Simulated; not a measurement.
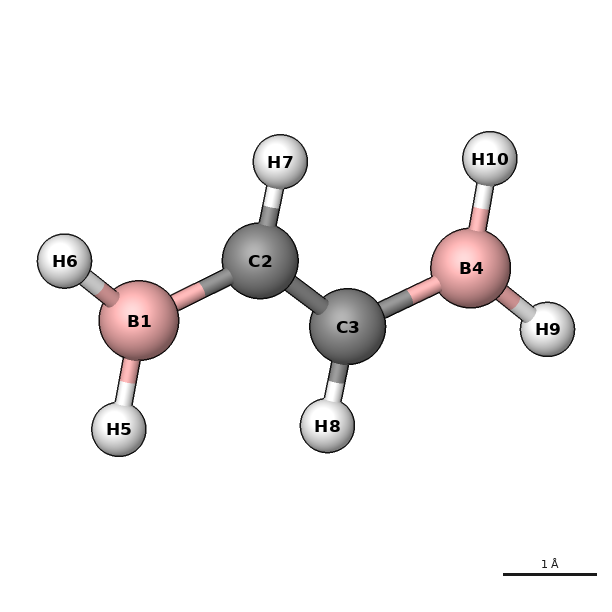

Atoms carry their numbers in the input. The geometry was computed by an optimisation with PBE-D4/def2-SVP. No frequency run is at hand to confirm it as a minimum.

Give these bond angles: B1–C2–C3, C3–C2–H7, B1–C2–H7, C2–B1–H6, C2–B1–H5.

```json
{"angle": "B1–C2–C3", "degrees": "122.7"}
{"angle": "C3–C2–H7", "degrees": "116.6"}
{"angle": "B1–C2–H7", "degrees": "120.7"}
{"angle": "C2–B1–H6", "degrees": "121.4"}
{"angle": "C2–B1–H5", "degrees": "119.0"}
```

Timing: a run of the calculation behind this (10 atoms in its input) took 7 s of wall time on 2 threads of Arm Neoverse V1. The host was shared, so the time is rough. The program was a development build.
